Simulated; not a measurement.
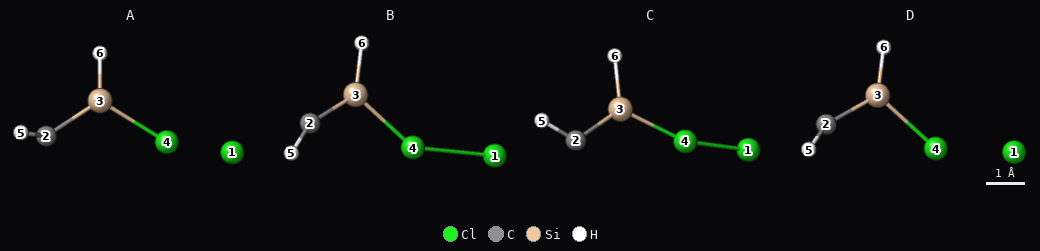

4 geometries from one relaxation of CH₂Cl₂Si, in shuffled order. Style: ball-and-stick. Shown at a tilt.



Level of theory: RKS PBE-D4/def2-SVP. Set-up: force threshold 0.03 eV/Å; at most 250 steps.

Put them in the order of the run, from the start to the converged end.

C, A, D, B. They are steps 0, 3, 6, 10, at +56.6 kcal/mol, +10.7 kcal/mol, +2.60 kcal/mol relative to the last. Over 10 geometry steps the energy falls by 56.6 kcal/mol. Largest force component: 5.1 eV/Å at the start, 0.028 eV/Å at the end. H5 moves most after the best rigid fit: 0.92 Å. By element the largest moves are H 0.92 Å, C 0.48 Å, Si 0.40 Å, Cl 0.37 Å. Among the contacts that change: Cl1–Cl4 2.040 → 2.472 Å, Si3–Cl4 2.019 → 2.125 Å, C2–Si3 1.702 → 1.667 Å, Si3–H6 1.470 → 1.481 Å. Among the angles between lasting bonds that change: Si3–C2–H5 119.2° → 158.0°, Cl1–Cl4–Si3 156.8° → 143.1°, C2–Si3–Cl4 123.6° → 110.4°. Among other motions, groups turn about Si3–Cl4 by about 25°.

Timing: the run behind this (6 atoms in its input) took 19 s of wall time on 2 threads of Intel Xeon Platinum 8259CL. The command was `dft run in.yaml --threads 2 --pin off --events-out ev --progress --plain --max-ram 4352MiB`. The host was shared, and the program was a development build.
